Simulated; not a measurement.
**C2H4AlF2NO: density, localisation and related maps**

Input file:

```
crystal:
  periodic: [false, false, false]
  atoms:
    - { symbol: "N", position_ang: [0.348, -1.6065, 2.1222] }
    - { symbol: Al, position_ang: [0.7248, -0.327, 0.7192] }
    - { symbol: C, position_ang: [0.0684, -0.1892, -1.1359] }
    - { symbol: C, position_ang: [-0.0615, 1.3, -0.8689] }
    - { symbol: F, position_ang: [0.5842, 2.0688, -1.7671] }
    - { symbol: F, position_ang: [-1.4828, 1.6201, -0.9281] }
    - { symbol: O, position_ang: [0.3725, 1.4664, 0.448] }
    - { symbol: H, position_ang: [1.48927, -1.40227, 1.51355] }
    - { symbol: H, position_ang: [-0.2283, -1.0113, 2.8761] }
    - { symbol: H, position_ang: [-0.8309, -0.7578, -1.292] }
    - { symbol: H, position_ang: [0.8935, -0.3794, -1.8451] }
basis:
  gaussian: { orbitals: def2-SVP }
hamiltonian:
  xc: b3lyp
  dispersion: d4
relax:
  f_tol: 0.02
  max_steps: 50
output:
  orbitals: {}
```

Run with:

```sh
dft run input.yaml --threads 2 --pin off --max-ram 3072MiB --backend cpu --events-out ev --progress --plain --runs-dir out
```

The fields are those of the run's last geometry, not of the input's.

These are results of RKS B3LYP-D4/def2-SVP, not measurements.

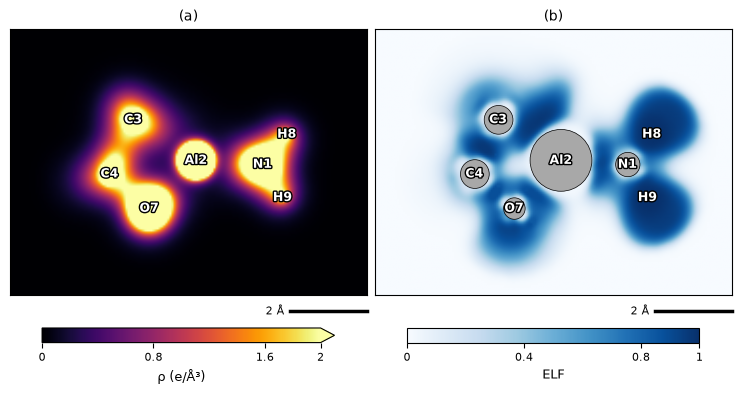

Figure 1. (a) electron density; (b) electron localisation function on the plane of atoms Al2, N1 and H9. Grey discs cover the atomic cores in the ELF map.

Describe what can be read from this map.

The plane passes through N, Al, C, O and H nuclei. C–O (1.38 Å): ρ at the midpoint is about 2.3 e/Å³, with its minimum of 2.1 e/Å³ about 0.5 Å from C; the ELF peaks at about 0.90 between the atoms (a shared but strongly polarised pair). C–C (1.55 Å): the density is about 1.6 e/Å³ at the midpoint; the ELF peaks at about 0.95 between the atoms, as expected for localised, covalent bonding. Al–N (1.76 Å): the density is about 0.85 e/Å³ at the midpoint; the ELF peaks at about 0.90 between the atoms (a polar covalent bond). Al–O (1.76 Å): the density is about 0.77 e/Å³ at the midpoint; the ELF peaks at about 0.90 in the valence shell of O, 0.7 Å from its nucleus, and is about 0.35 at the midpoint. C–Al (1.95 Å): ρ at the midpoint is about 0.69 e/Å³; the ELF peaks at about 0.95 between the atoms; a polar covalent bond. The ELF also peaks beside O7, away from the bonds: lone-pair regions.

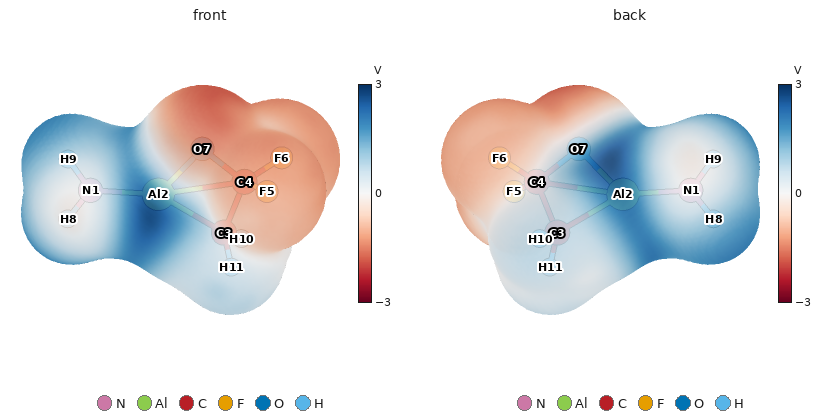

Figure 2. The electrostatic potential painted on the density surface at 0.002 e/bohr³, seen from the front and from behind; the colour scale runs from red (negative) to blue (positive).

Which sites attract a positive test charge, and which a negative one?

A positive charge is drawn to the negative regions and a negative charge to the positive ones. The most negative region (about −1.8 V) lies over O7, the most positive (about +2.7 V) over Al2. O7 is a likely acceptor of a hydrogen bond.

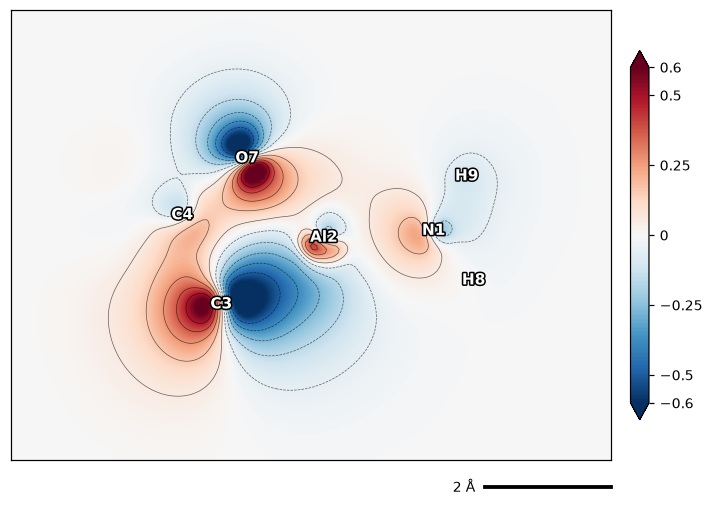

Figure 3. The HOMO−1 on the plane of atoms H8, N1 and H9 (values in Å⁻³ᐟ²; the overall sign is arbitrary).

Where does this orbital lie, and at what energy?

It lies mainly on C3 (about 40 %), Al2 (about 20 %) and O7 (about 15 %). Its energy is −7.90 eV.

Time and hardware: the B3LYP-D4/def2-SVP relaxation behind this (11 atoms in its input) took 52 s on 2 threads of Arm Neoverse V2, with a peak memory of 0.3 GiB. The host was shared, so the time is rough. The program was a development build.
